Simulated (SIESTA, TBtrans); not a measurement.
## Green-function transport: phenylene between adatoms on two Au(111) faces, 3 x 3 cell

Aim: how much does the transmission of phenylene between adatoms on two Au(111) faces, 3 x 3 cell hang on the level of theory, and what does each level cost? The current runs along the third cell vector; the first and last atoms are layers of the leads.

Main program and level: SIESTA 5.4.2 and TBtrans 5.4.2; PBE, numerical atomic orbitals (DZP), PseudoDojo norm-conserving files converted to PSML; other levels are named step by step, in the first sound run; inputs show where later runs differ.

### 1. The starting structure

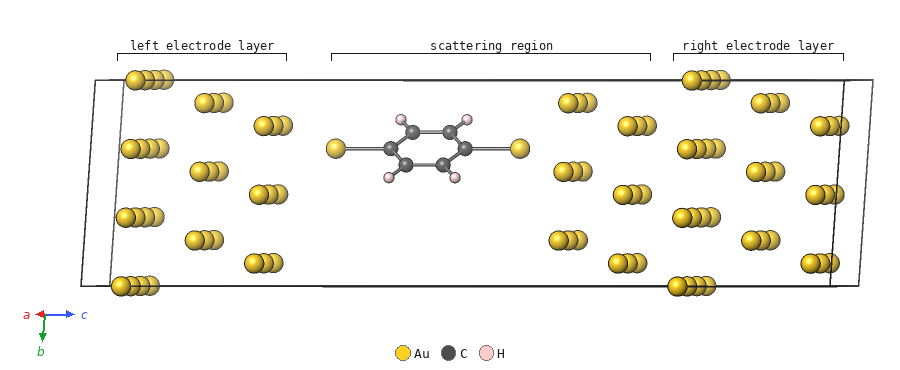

The starting structure, seen from the side, with the c axis across the page (gold yellow, carbon dark grey, hydrogen pink). Some periodic images of atoms are drawn too.

The cell holds 84 atoms: 74 Au, 6 C and 4 H. Cell: a = 8.846 Å, b = 8.846 Å, c = 28.096 Å, α = 90.0°, β = 90.0°, γ = 60.0°. Regions: left electrode layer, 27 atoms (27 Au); scattering region, 30 atoms (20 Au, 6 C and 4 H); right electrode layer, 27 atoms (27 Au). The structure's axis is c.

Structure file:

```xyz
84
Lattice="8.8459 0.0000 0.0000 4.4230 7.6608 0.0000 0.0000 0.0000 28.0961" Properties=species:S:1:pos:R:3 pbc="T T T"
Au    0.0000    0.0000    1.2038
Au    1.4743    2.5536    1.2038
Au    2.9486    5.1072    1.2038
Au    2.9486    0.0000    1.2038
Au    4.4230    2.5536    1.2038
Au    5.8973    5.1072    1.2038
Au    5.8973    0.0000    1.2038
Au    7.3716    2.5536    1.2038
Au    8.8459    5.1072    1.2038
Au    1.4743    0.8512    3.6113
Au    2.9486    3.4048    3.6113
Au    4.4230    5.9584    3.6113
Au    4.4230    0.8512    3.6113
Au    5.8973    3.4048    3.6113
Au    7.3716    5.9584    3.6113
Au    7.3716    0.8512    3.6113
Au    8.8459    3.4048    3.6113
Au   10.3202    5.9584    3.6113
Au    2.9486    1.7024    6.0189
Au    4.4230    4.2560    6.0189
Au    5.8973    6.8096    6.0189
Au    5.8973    1.7024    6.0189
Au    7.3716    4.2560    6.0189
Au    8.8459    6.8096    6.0189
Au    8.8459    1.7024    6.0189
Au   10.3202    4.2560    6.0189
Au   11.7945    6.8096    6.0189
Au    4.4230    2.5536    8.1857
C     4.4230    2.5536   10.2457
H     6.2841    3.6281   10.3997
H     2.5618    1.4790   10.3997
C     5.4690    3.1576   10.9431
C     3.3769    1.9496   10.9431
C     5.4690    3.1576   12.3379
C     3.3769    1.9496   12.3379
H     6.2841    3.6281   12.8813
H     2.5618    1.4790   12.8813
C     4.4230    2.5536   13.0353
Au    4.4230    2.5536   15.0953
Au    1.4743    0.8512   17.2621
Au    2.9486    3.4048   17.2621
Au    4.4230    5.9584   17.2621
Au    4.4230    0.8512   17.2621
Au    5.8973    3.4048   17.2621
Au    7.3716    5.9584   17.2621
Au    7.3716    0.8512   17.2621
Au    8.8459    3.4048   17.2621
Au   10.3202    5.9584   17.2621
Au    2.9486    1.7024   19.6697
Au    4.4230    4.2560   19.6697
Au    5.8973    6.8096   19.6697
Au    5.8973    1.7024   19.6697
Au    7.3716    4.2560   19.6697
Au    8.8459    6.8096   19.6697
Au    8.8459    1.7024   19.6697
Au   10.3202    4.2560   19.6697
Au   11.7945    6.8096   19.6697
Au    0.0000    0.0000   22.0772
Au    1.4743    2.5536   22.0772
Au    2.9486    5.1072   22.0772
Au    2.9486    0.0000   22.0772
Au    4.4230    2.5536   22.0772
Au    5.8973    5.1072   22.0772
Au    5.8973    0.0000   22.0772
Au    7.3716    2.5536   22.0772
Au    8.8459    5.1072   22.0772
Au    1.4743    0.8512   24.4848
Au    2.9486    3.4048   24.4848
Au    4.4230    5.9584   24.4848
Au    4.4230    0.8512   24.4848
Au    5.8973    3.4048   24.4848
Au    7.3716    5.9584   24.4848
Au    7.3716    0.8512   24.4848
Au    8.8459    3.4048   24.4848
Au   10.3202    5.9584   24.4848
Au    2.9486    1.7024   26.8923
Au    4.4230    4.2560   26.8923
Au    5.8973    6.8096   26.8923
Au    5.8973    1.7024   26.8923
Au    7.3716    4.2560   26.8923
Au    8.8459    6.8096   26.8923
Au    8.8459    1.7024   26.8923
Au   10.3202    4.2560   26.8923
Au   11.7945    6.8096   26.8923
```

### 2. The electrode

The half-infinite leads enter through self-energies, which come from the Hamiltonian of one bulk principal layer. This run also gives the lead's Fermi level, to which the junction is matched.

File ELEC.fdf:

```
SystemLabel ELEC
NumberOfAtoms 27
NumberOfSpecies 3
%block ChemicalSpeciesLabel
  1 79 Au
  2 6 C
  3 1 H
%endblock ChemicalSpeciesLabel
LatticeConstant 1.0 Ang
%block LatticeVectors
  8.845906 0.000000 0.000000
  4.422953 7.660779 0.000000
  0.000000 0.000000 7.222652
%endblock LatticeVectors
AtomicCoordinatesFormat Ang
%block AtomicCoordinatesAndAtomicSpecies
  0.000000 0.000000 1.203775 1
  1.474318 2.553593 1.203775 1
  2.948635 5.107186 1.203775 1
  2.948635 0.000000 1.203775 1
  4.422953 2.553593 1.203775 1
  5.897271 5.107186 1.203775 1
  5.897271 0.000000 1.203775 1
  7.371588 2.553593 1.203775 1
  8.845906 5.107186 1.203775 1
  1.474318 0.851198 3.611326 1
  2.948635 3.404791 3.611326 1
  4.422953 5.958384 3.611326 1
  4.422953 0.851198 3.611326 1
  5.897271 3.404791 3.611326 1
  7.371588 5.958384 3.611326 1
  7.371588 0.851198 3.611326 1
  8.845906 3.404791 3.611326 1
  10.320223 5.958384 3.611326 1
  2.948635 1.702395 6.018877 1
  4.422953 4.255988 6.018877 1
  5.897271 6.809581 6.018877 1
  5.897271 1.702395 6.018877 1
  7.371588 4.255988 6.018877 1
  8.845906 6.809581 6.018877 1
  8.845906 1.702395 6.018877 1
  10.320223 4.255988 6.018877 1
  11.794541 6.809581 6.018877 1
%endblock AtomicCoordinatesAndAtomicSpecies
XC.Functional GGA
XC.Authors PBE
PAO.BasisSize DZP
PAO.EnergyShift 0.01 Ry
PAO.SplitNorm 0.15
Mesh.Cutoff 300 Ry
ElectronicTemperature 300 K
Spin non-polarized
MaxSCFIterations 200
SCF.MustConverge true
SCF.DM.Tolerance 0.0001
SCF.H.Tolerance 0.001 eV
SCF.Mixer.Method Pulay
SCF.Mixer.Weight 0.05
SCF.Mixer.History 10
WriteMullikenPop 1
%block kgrid.MonkhorstPack
  4 0 0 0.0
  0 4 0 0.0
  0 0 14 0.0
%endblock kgrid.MonkhorstPack
Diag.ParallelOverK true
TS.HS.Save true
TS.DE.Save true
```

Started as:

```sh
OMP_NUM_THREADS=1 mpirun -n 4 siesta ELEC.fdf > dzp.lead.out
```

Log:

```text
[set-up: chosen lines alone; mixer, timer, moment and ruler lines and repeats of a warning are left out throughout]
                           *  WELCOME TO SIESTA  *
reinit: Reading from file ELEC.fdf
reinit: System Label: ELEC
Semicore shell(s) with  8 electrons included in the valence for Au
%block PAO.Basis                 # Define Basis set
# WARNING: This information might be incomplete!
Au                    5                    # Species label, number of l-shells
 n=5   0   1                         # n, l, Nzeta
   2.437
   1.000
 n=6   0   2                         # n, l, Nzeta
   6.130      4.444
   1.000      1.000
 n=5   1   1                         # n, l, Nzeta
   2.867
   1.000
 n=6   1   1                         # n, l, Nzeta
   6.130
   1.000
 n=5   2   2                         # n, l, Nzeta
   4.668      3.122
   1.000      1.000
C                     2                    # Species label, number of l-shells
 n=2   0   2                         # n, l, Nzeta
   4.484      3.048
   1.000      1.000
 n=2   1   2 P   1                   # n, l, Nzeta, Polarization, NzetaPol
   5.436      3.692
   1.000      1.000
H                     1                    # Species label, number of l-shells
 n=1   0   2 P   1                   # n, l, Nzeta, Polarization, NzetaPol
   5.233      3.529
   1.000      1.000
%endblock PAO.Basis
siesta: System type = bulk
initatomlists: Number of atoms, orbitals, and projectors:     27   513   675
redata: Spin configuration                          = none
redata: Mesh Cutoff                                 =   300.0000 Ry
redata: Max. number of SCF Iter                     =      200
Total number of electrons:   513.000000
siesta: k-grid: Number of k-points = 124
Attempting to read DM from file... Failed...
InitMesh: MESH = 80 x 80 x 80 = 512000
InitMesh: Mesh cutoff (required, used) =   300.000   301.395 Ry
[...]
iscf     Eharris(eV)        E_KS(eV)     FreeEng(eV)     dDmax    Ef(eV) dHmax(eV)
   scf:    1  -108627.005085  -108759.407909  -108759.448964  1.796324  0.653290 11.994354
   scf:    2  -108798.777836  -108779.452378  -108779.488144  0.102115  0.378191 10.612743
   scf:    3  -108880.735139  -108849.945371  -108849.964465  0.660068 -1.448376  0.142286
   scf:    4  -108849.634711  -108849.823436  -108849.842462  0.023311 -1.532359  0.323848
   scf:    5  -108850.010333  -108849.955960  -108849.975327  0.023031 -1.576852  0.017772
   scf:    6  -108849.952146  -108849.954260  -108849.973635  0.001947 -1.564589  0.047842
   scf:    7  -108849.957882  -108849.956253  -108849.975537  0.001714 -1.565677  0.022636
   scf:    8  -108849.956871  -108849.956821  -108849.976017  0.002045 -1.568206  0.010495
mix: Pulay -- inversion failed, > SVD [rank/size] 3 / 7
   scf:    9  -108849.956893  -108849.956868  -108849.976076  0.000442 -1.566187  0.001778
   scf:   10  -108849.956864  -108849.956866  -108849.976079  0.000090 -1.566223  0.000473
SCF Convergence by DM+H criterion
max |DM_out - DM_in|         :     0.0000899296
max |H_out - H_in|      (eV) :     0.0004730189
SCF cycle converged after 10 iterations
[...]
siesta: E_KS(eV) =          -108849.9569
[...]
Max    0.017453    constrained
[...]
siesta: Final energy (eV):
siesta:  Band Struct. =  -16898.982549
siesta:       Kinetic =   31191.780470
siesta:       Hartree =   19979.681488
siesta:         Edftu =       0.000000
siesta:       Eso     =       0.000000
siesta:    Ext. field =       0.000000
siesta:         Exch. =  -18010.371969
siesta:         Corr. =   -1113.691169
siesta:     Bulk bias =       0.000000
siesta:   Exch.-corr. =  -19124.063138
siesta:  Ion-electron =  -74327.798215
siesta:       Ion-ion =  -66569.557471
siesta:       Ekinion =       0.000000
siesta: D3 dispersion =       0.000000
siesta:         Total = -108849.956866
siesta:         Fermi =      -1.566223
[...]
WARNING: BASIS_ENTHALPY and BASIS_HARRIS_ENTHALPY files are deprecated. They will be removed in future releases.
[...]
Mulliken Atomic Populations:
Atom #   charge [q] valence [e]  Species
     1    -0.000243   19.000243  Au
     2     0.000006   18.999994  Au
     3     0.000006   18.999994  Au
     4     0.000006   18.999994  Au
     5     0.000020   18.999980  Au
     6     0.000006   18.999994  Au
     7     0.000006   18.999994  Au
     8     0.000006   18.999994  Au
     9    -0.000070   19.000070  Au
    10     0.000094   18.999906  Au
    11     0.000011   18.999989  Au
    12     0.000094   18.999906  Au
    13     0.000011   18.999989  Au
    14     0.000011   18.999989  Au
    15     0.000065   18.999935  Au
    16     0.000094   18.999906  Au
    17     0.000065   18.999935  Au
    18     0.000065   18.999935  Au
    19    -0.000007   19.000007  Au
    20    -0.000007   19.000007  Au
    21    -0.000100   19.000100  Au
    22    -0.000007   19.000007  Au
    23     0.000023   18.999977  Au
    24     0.000023   18.999977  Au
    25    -0.000100   19.000100  Au
    26     0.000022   18.999978  Au
    27    -0.000100   19.000100  Au
--------------------
 Total     0.000000
[...]
Job completed
Job completed
```

The job ended after 2.9 min (4 MPI ranks of Arm Neoverse V1, shared host; peak memory 1 GiB).

This step gave:

* free energy: -108849.9761 eV
* Fermi energy: -1.566 eV
* orbitals: 513
* largest coupling past the next principal layer: 0 eV

SIESTA lists orbital radii in bohr. The longest on the lead's atoms, 6.13 bohr, is 3.24 Å, so two such orbitals overlap up to 6.49 Å; the nearest atoms of layers two apart are 9.78 Å apart. The projectors of the pseudopotentials let the Hamiltonian reach a little farther than the overlap.

The open system couples each principal layer to its neighbours alone. The stored Hamiltonian has no element past the next layer.

### 3. Self-consistent junction, 0 V, case PBE, DZP

This step: PBE, numerical atomic orbitals (DZP), PseudoDojo norm-conserving files converted to PSML; periodic run of the junction (SIESTA 5.4.2).

The junction runs as a periodic cell, and its Hamiltonian is saved for the transmission.

File DEV.fdf:

```
SystemLabel DEV
NumberOfAtoms 84
NumberOfSpecies 3
%block ChemicalSpeciesLabel
  1 79 Au
  2 6 C
  3 1 H
%endblock ChemicalSpeciesLabel
LatticeConstant 1.0 Ang
%block LatticeVectors
  8.845906 0.000000 0.000000
  4.422953 7.660779 0.000000
  0.000000 0.000000 28.096097
%endblock LatticeVectors
AtomicCoordinatesFormat Ang
%block AtomicCoordinatesAndAtomicSpecies
  0.000000 0.000000 1.203775 1
  1.474318 2.553593 1.203775 1
  2.948635 5.107186 1.203775 1
  2.948635 0.000000 1.203775 1
  4.422953 2.553593 1.203775 1
  5.897271 5.107186 1.203775 1
  5.897271 0.000000 1.203775 1
  7.371588 2.553593 1.203775 1
  8.845906 5.107186 1.203775 1
  1.474318 0.851198 3.611326 1
  2.948635 3.404791 3.611326 1
  4.422953 5.958384 3.611326 1
  4.422953 0.851198 3.611326 1
  5.897271 3.404791 3.611326 1
  7.371588 5.958384 3.611326 1
  7.371588 0.851198 3.611326 1
  8.845906 3.404791 3.611326 1
  10.320223 5.958384 3.611326 1
  2.948635 1.702395 6.018877 1
  4.422953 4.255988 6.018877 1
  5.897271 6.809581 6.018877 1
  5.897271 1.702395 6.018877 1
  7.371588 4.255988 6.018877 1
  8.845906 6.809581 6.018877 1
  8.845906 1.702395 6.018877 1
  10.320223 4.255988 6.018877 1
  11.794541 6.809581 6.018877 1
  4.422953 2.553593 8.185672 1
  4.422953 2.553593 10.245672 2
  6.284065 3.628138 10.399720 3
  2.561841 1.479048 10.399720 3
  5.469042 3.157571 10.943085 2
  3.376864 1.949616 10.943085 2
  5.469042 3.157570 12.337911 2
  3.376864 1.949616 12.337911 2
  6.284065 3.628138 12.881276 3
  2.561841 1.479048 12.881276 3
  4.422953 2.553593 13.035324 2
  4.422953 2.553593 15.095324 1
  1.474318 0.851198 17.262120 1
  2.948635 3.404791 17.262120 1
  4.422953 5.958384 17.262120 1
  4.422953 0.851198 17.262120 1
  5.897271 3.404791 17.262120 1
  7.371588 5.958384 17.262120 1
  7.371588 0.851198 17.262120 1
  8.845906 3.404791 17.262120 1
  10.320223 5.958384 17.262120 1
  2.948635 1.702395 19.669670 1
  4.422953 4.255988 19.669670 1
  5.897271 6.809581 19.669670 1
  5.897271 1.702395 19.669670 1
  7.371588 4.255988 19.669670 1
  8.845906 6.809581 19.669670 1
  8.845906 1.702395 19.669670 1
  10.320223 4.255988 19.669670 1
  11.794541 6.809581 19.669670 1
  0.000000 0.000000 22.077221 1
  1.474318 2.553593 22.077221 1
  2.948635 5.107186 22.077221 1
  2.948635 0.000000 22.077221 1
  4.422953 2.553593 22.077221 1
  5.897271 5.107186 22.077221 1
  5.897271 0.000000 22.077221 1
  7.371588 2.553593 22.077221 1
  8.845906 5.107186 22.077221 1
  1.474318 0.851198 24.484771 1
  2.948635 3.404791 24.484771 1
  4.422953 5.958384 24.484771 1
  4.422953 0.851198 24.484771 1
  5.897271 3.404791 24.484771 1
  7.371588 5.958384 24.484771 1
  7.371588 0.851198 24.484771 1
  8.845906 3.404791 24.484771 1
  10.320223 5.958384 24.484771 1
  2.948635 1.702395 26.892322 1
  4.422953 4.255988 26.892322 1
  5.897271 6.809581 26.892322 1
  5.897271 1.702395 26.892322 1
  7.371588 4.255988 26.892322 1
  8.845906 6.809581 26.892322 1
  8.845906 1.702395 26.892322 1
  10.320223 4.255988 26.892322 1
  11.794541 6.809581 26.892322 1
%endblock AtomicCoordinatesAndAtomicSpecies
XC.Functional GGA
XC.Authors PBE
PAO.BasisSize DZP
PAO.EnergyShift 0.01 Ry
PAO.SplitNorm 0.15
Mesh.Cutoff 300 Ry
ElectronicTemperature 300 K
Spin non-polarized
MaxSCFIterations 200
SCF.MustConverge true
SCF.DM.Tolerance 0.0001
SCF.H.Tolerance 0.001 eV
SCF.Mixer.Method Pulay
SCF.Mixer.Weight 0.05
SCF.Mixer.History 10
WriteMullikenPop 1
%block kgrid.MonkhorstPack
  4 0 0 0.0
  0 4 0 0.0
  0 0 2 0.0
%endblock kgrid.MonkhorstPack
%block TS.Elecs
  Left
  Right
%endblock TS.Elecs
%block TS.Elec.Left
  HS ELEC.TSHS
  chemical-potential Left
  semi-inf-direction -A3
  electrode-position 1
  bulk false
  Eta 0.0001 eV
  Out-of-core true
  tbt.Out-of-core false
%endblock TS.Elec.Left
%block TS.Elec.Right
  HS ELEC.TSHS
  chemical-potential Right
  semi-inf-direction +A3
  electrode-position end -1
  bulk false
  Eta 0.0001 eV
  Out-of-core true
  tbt.Out-of-core false
%endblock TS.Elec.Right
%block TS.ChemPots
  Left
  Right
%endblock TS.ChemPots
%block TS.ChemPot.Left
  mu V/2
  contour.eq
    begin
      C-Left
      T-Left
    end
%endblock TS.ChemPot.Left
%block TS.Contour.C-Left
  part circle
  from -130.0 eV + V/2 to -10 kT + V/2
  points 40
  method g-legendre
%endblock TS.Contour.C-Left
%block TS.Contour.T-Left
  part tail
  from prev to inf
  points 10
  method g-fermi
%endblock TS.Contour.T-Left
%block TS.ChemPot.Right
  mu -V/2
  contour.eq
    begin
      C-Right
      T-Right
    end
%endblock TS.ChemPot.Right
%block TS.Contour.C-Right
  part circle
  from -130.0 eV - V/2 to -10 kT - V/2
  points 40
  method g-legendre
%endblock TS.Contour.C-Right
%block TS.Contour.T-Right
  part tail
  from prev to inf
  points 10
  method g-fermi
%endblock TS.Contour.T-Right
TS.Elecs.Neglect.Principal true
TS.Contours.Eq.Pole 2.5 eV
%block TS.Contours.nEq
  neq
%endblock TS.Contours.nEq
%block TS.Contour.nEq.neq
  part line
  from -|V|/2 - 5 kT to |V|/2 + 5 kT
  delta 0.02 eV
  method mid-rule
%endblock TS.Contour.nEq.neq
SaveElectrostaticPotential true
DM.UseSaveDM true
SolutionMethod diagon
TS.HS.Save true
```

Started as:

```sh
OMP_NUM_THREADS=1 mpirun -n 4 siesta DEV.fdf > dzp.scf0.out
```

Log:

```text
[set-up: chosen lines alone; mixer, timer, moment and ruler lines and repeats of a warning are left out throughout]
                           *  WELCOME TO SIESTA  *
reinit: Reading from file DEV.fdf
reinit: System Label: DEV
Semicore shell(s) with  8 electrons included in the valence for Au
# WARNING: This information might be incomplete!
siesta: System type = bulk
initatomlists: Number of atoms, orbitals, and projectors:     84  1504  1918
redata: Spin configuration                          = none
redata: Mesh Cutoff                                 =   300.0000 Ry
redata: Max. number of SCF Iter                     =      200
Total number of electrons:  1434.000000
siesta: k-grid: Number of k-points = 23
Attempting to read DM from file... Failed...
InitMesh: MESH = 80 x 80 x 300 = 1920000
InitMesh: Mesh cutoff (required, used) =   300.000   301.395 Ry
[...]
iscf     Eharris(eV)        E_KS(eV)     FreeEng(eV)     dDmax    Ef(eV) dHmax(eV)
   scf:    1  -297241.186146  -298617.803626  -298617.862379  1.937269  0.228638 80.552866
   scf:    2  -295156.390816  -298077.432794  -298077.530707  0.729260 -0.519685 98.362790
   scf:    3  -298268.000682  -299023.691323  -299023.792393  0.780042 -0.573050 45.165673
   scf:    4  -299325.986625  -299272.718012  -299272.825766  0.454388 -1.640700 16.136660
   scf:    5  -299322.039136  -299305.070917  -299305.185333  0.152812 -1.753093  8.943328
   scf:    6  -299062.879196  -299253.787259  -299253.865508  0.291825 -2.429308 41.689045
   scf:    7  -299354.847010  -299358.633252  -299358.685433  0.179506 -2.448408  2.822629
   scf:    8  -299356.924714  -299358.307997  -299358.350789  0.056255 -2.449758  6.341303
   scf:    9  -299360.644156  -299359.800604  -299359.848286  0.037079 -2.510751  2.562743
   scf:   10  -299360.717101  -299360.439625  -299360.488589  0.029840 -2.569506  0.804385
   scf:   11  -299360.410964  -299360.446831  -299360.494037  0.014607 -2.547771  1.154796
   scf:   12  -299360.539925  -299360.515371  -299360.563900  0.011792 -2.559058  0.499260
   scf:   13  -299360.536701  -299360.527593  -299360.576223  0.004791 -2.566742  0.265526
   scf:   14  -299360.533284  -299360.532699  -299360.581491  0.005561 -2.575645  0.081524
   scf:   15  -299360.525979  -299360.530602  -299360.580134  0.002464 -2.581122  0.259528
   scf:   16  -299360.537902  -299360.535134  -299360.584675  0.001678 -2.584619  0.121633
   scf:   17  -299360.534669  -299360.534983  -299360.584616  0.000993 -2.583967  0.124430
   scf:   18  -299360.536512  -299360.536437  -299360.586246  0.001862 -2.587844  0.046073
   scf:   19  -299360.536380  -299360.536452  -299360.586366  0.000494 -2.588821  0.008409
   scf:   20  -299360.536458  -299360.536457  -299360.586400  0.000224 -2.589803  0.005129
   scf:   21  -299360.536407  -299360.536434  -299360.586415  0.000142 -2.590163  0.005420
   scf:   22  -299360.536446  -299360.536441  -299360.586418  0.000060 -2.590297  0.004506
   scf:   23  -299360.536427  -299360.536434  -299360.586421  0.000065 -2.590488  0.003714
   scf:   24  -299360.536447  -299360.536441  -299360.586422  0.000112 -2.590824  0.001783
   scf:   25  -299360.536412  -299360.536427  -299360.586424  0.000042 -2.591097  0.000970
SCF Convergence by DM+H criterion
max |DM_out - DM_in|         :     0.0000420483
max |H_out - H_in|      (eV) :     0.0009700727
SCF cycle converged after 25 iterations
[...]
siesta: E_KS(eV) =          -299360.5364
[...]
Max    1.632024    constrained
[...]
[... cut ...]
[...]
siesta: Final energy (eV):
siesta:  Band Struct. =  -47839.471514
siesta:       Kinetic =   86232.806124
siesta:       Hartree =  535397.368500
siesta:         Edftu =       0.000000
siesta:       Eso     =       0.000000
siesta:    Ext. field =       0.000000
siesta:         Exch. =  -49714.383990
siesta:         Corr. =   -3077.104478
siesta:     Bulk bias =       0.000000
siesta:   Exch.-corr. =  -52791.488468
siesta:  Ion-electron =-1166842.237633
siesta:       Ion-ion =  298643.015050
siesta:       Ekinion =       0.000000
siesta: D3 dispersion =       0.000000
siesta:         Total = -299360.536427
siesta:         Fermi =      -2.591097
[...]
WARNING: BASIS_ENTHALPY and BASIS_HARRIS_ENTHALPY files are deprecated. They will be removed in future releases.
[...]
dhscf: Vacuum level (max, mean) =    2.462894    2.137561 eV
[...]
Job completed
Job completed
```

Run time: 35 min. Hardware: 4 MPI ranks; peak memory 1.6 GiB.

This step gave:

```yaml
free_energy: -299360.5864 eV
fermi_energy: -2.591 eV
orbitals: 1504
```

This run is periodic; the leads' self-energies come in only at the next step. The largest force on an atom between the electrode layers is 1.6 eV/Å, so this geometry lies well off its minimum at this level.

[end of part 1 of 2]

[Logs are printed without paths, hosts, clocks, repeated set-up lines and the standing remarks that a program may print on its own settings, such as how far it seeks lower states.]

[Hosts, paths, dates, database ids (printed as entryN), source tags and the programs' standing remarks are cut or masked in the printed files.]

[The hand estimate by Mott's formula is printed only where it lies within 25 % of the full integral.]
